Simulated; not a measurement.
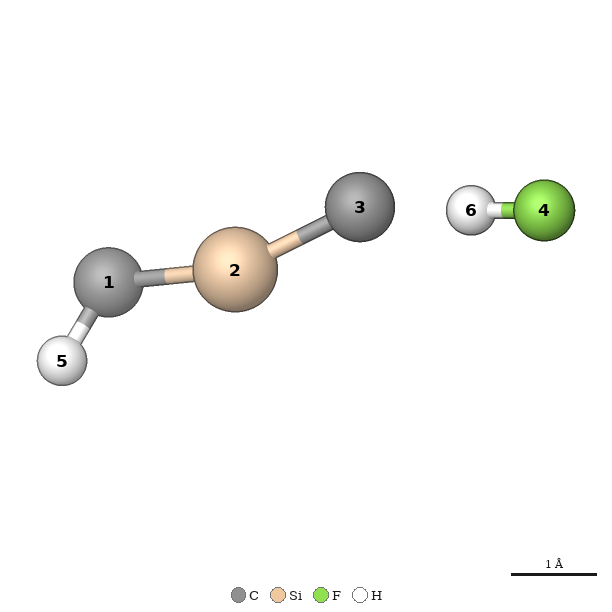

State: charge −1, singlet. Computed geometry: PBE0-D4/def2-TZVPD optimisation. No frequency run is at hand to confirm it as a minimum.

Give these bond angles: Si2–C1–H5, C1–Si2–C3.

```tsv
angle	degrees
Si2–C1–H5	114.4
C1–Si2–C3	156.9
```

The PBE0-D4/def2-TZVPD run behind this (6 atoms in its input) took 54 s of wall time on 2 threads of Arm Neoverse V2. The host was shared, so the time is rough. The program was a development build.
